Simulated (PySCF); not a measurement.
Atomic calculation for Yb

Yb, configuration 1s2 2s2 2p6 3s2 3p6 3d10 4s2 4p6 4d10 4f14 5s2 5p6 6s1 7s1, multiplicity 3. Computed at this level: unrestricted PBE, ANO-RCC-VTZP, spin-free X2C-1e, Gaussian nucleus (PySCF).

## Input file
```python
from pyscf import gto, scf, dft, mp, cc
import basis_set_exchange as bse
mol = gto.M(atom="Yb 0 0 0", charge=0, spin=2, symmetry="D2h",
            basis=gto.basis.parse(bse.get_basis("ANO-RCC-VTZP", elements=["Yb"], fmt="nwchem")),
            nucmod="G")
mf = dft.UKS(mol, xc="PBE").sfx2c1e()
mf.irrep_nelec = {'Ag': (11, 9), 'B1g': (2, 2), 'B2g': (2, 2), 'B3g': (2, 2), 'Au': (1, 1), 'B1u': (6, 6), 'B2u': (6, 6), 'B3u': (6, 6)}
mf.kernel()
```

The script is an equivalent of what the driver set up; the driver started from orbitals of its own, so the log can be shorter than this script's would be, and it computed the properties (radii, ⟨L²⟩, response) afterwards. It held the occupations shell by shell, which the script's counts by irreducible representation don't always enforce.

Hardware: 1 CPU thread, shared host.

## Output (extracts)
```
damping factor = 0
level_shift factor = 0
DIIS = <class 'pyscf.scf.diis.CDIIS'>
diis_start_cycle = 1
diis_space = 10
diis_damp = 0
SCF conv_tol = 1e-09
SCF conv_tol_grad = None
number electrons alpha = 36  beta = 34
XC functionals = PBE
    J. P. Perdew, K. Burke, and M. Ernzerhof.,  Phys. Rev. Lett. 77, 3865 (1996)
    J. P. Perdew, K. Burke, and M. Ernzerhof.,  Phys. Rev. Lett. 78, 1396 (1997)
    J. P. Perdew, K. Burke, and M. Ernzerhof.,  Phys. Rev. Lett. 77, 3865 (1996)
    J. P. Perdew, K. Burke, and M. Ernzerhof.,  Phys. Rev. Lett. 78, 1396 (1997)
cycle= 1 E= -14058.9796324951  delta_E= 0.0629  |g|= 1.21  |ddm|= 0.359
cycle= 2 E= -14058.2337020706  delta_E= 0.746  |g|= 3.31  |ddm|= 0.664
cycle= 3 E= -14059.1021548805  delta_E= -0.868  |g|= 0.131  |ddm|= 0.452
cycle= 4 E= -14059.1040823498  delta_E= -0.00193  |g|= 0.029  |ddm|= 0.0324
cycle= 5 E= -14059.1041677489  delta_E= -8.54e-05  |g|= 0.000377  |ddm|= 0.00532
cycle= 6 E= -14059.1041677584  delta_E= -9.5e-09  |g|= 1.61e-05  |ddm|= 5.51e-05
cycle= 7 E= -14059.1041677584  delta_E= -4.73e-11  |g|= 5.9e-08  |ddm|= 2.14e-06
converged SCF energy = -14059.1041677584  <S^2> = 2.00021  2S+1 = 3.00014
```

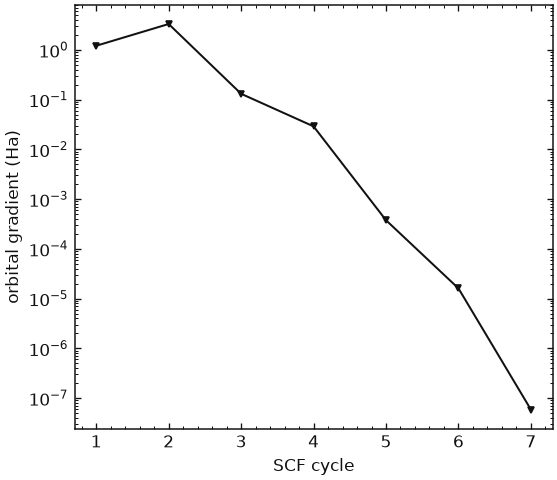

Figure 1. Convergence: orbital gradient against the SCF cycle. The residual comes down, with one marked jump up, by a factor of about 3, at step 2. It goes from 1.2 to 5.9×10⁻⁸ in 7 steps.

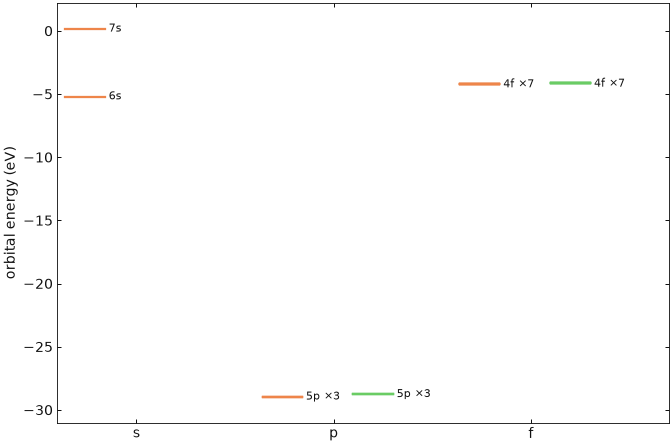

Figure 2. Orbital energies of the mean field, from the top down to −29.0 eV, by angular momentum, α spin at the left of each column and β at the right; ×n counts the orbitals under one label. Empty levels that the record names by l alone aren't drawn. The highest filled orbital is 7s α at 0.162 eV, the lowest empty one s β at −4.17 eV. A filled level above zero isn't a property of the atom (see the remarks).

## Results in brief

| quantity | value |
| --- | --- |
| outcome | converged; a filled orbital lies above zero |
| total energy | −14059.1042 hartree |
| ⟨S²⟩ | 2.000 |
| SCF iterations | 7 |
| CPU time | 3.3 s (integrals apart) |

## Notes

The highest filled orbital (7s, 0.162 eV) lies above zero. Either the basis lacks functions of the right size for that shell or the functional's self-interaction leaves it unbound, so its level and radius depend on the basis and aren't properties of the atom. The driver held the occupations shell by shell, and empty p and d levels lie below the filled 7s. The script shown fixes the counts by irreducible representation only, so by itself it can fall to another configuration. This is not the ground configuration of the species.
